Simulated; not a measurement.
System: RbAg₂, space group F-43m, 3 atoms in the cell.

Space group F-43m (No. 216). a = 7.506 Å, b = 7.506 Å, c = 7.506 Å, α = 90.00°, β = 90.00°, γ = 90.00°
| atom | site | symmetry | x | y | z |
| --- | --- | --- | --- | --- | --- |
| Rb | 4b | -43m | 0.5000 | 0.0000 | 0.0000 |
| Ag | 4a | -43m | 0.0000 | 0.0000 | 0.0000 |
| Ag | 4c | -43m | 0.2500 | 0.2500 | 0.2500 |

Method: DFT PBE, scalar-relativistic, plane waves, PAW, no spin polarisation, 10×10×10 k mesh, 420 eV cutoff.

What will the band structure look like? The path is Γ–X–U|K–Γ–L–W–X.

A metal: 1 band crosses the Fermi level along this path. Bands cross the Fermi level on Γ–X, K–Γ and Γ–L, and not on X–U, L–W and W–X. At W the nearest levels lie 0.60 eV below and 1.50 eV above the Fermi level.

The structure is an invented one, so it need not be a known or stable phase.

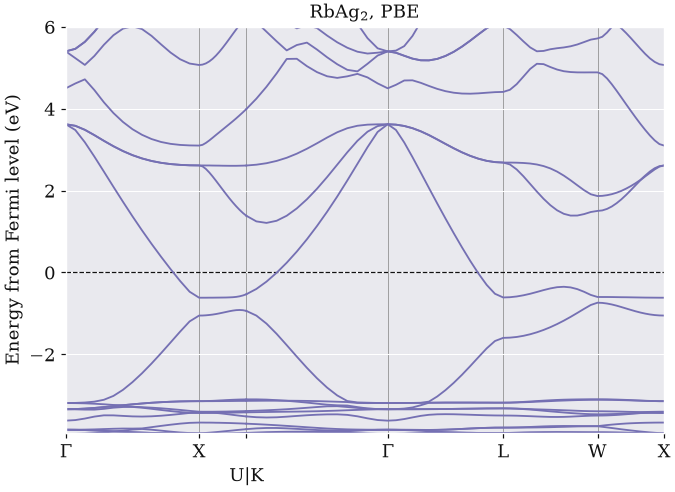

Band structure. Energies are counted from the Fermi level.

The PBE single point behind this (3 atoms in its input) took 49 s of wall time on one thread of Arm Neoverse V2, with a peak memory of 0.45 GiB. The host was shared, and the program was a development build.
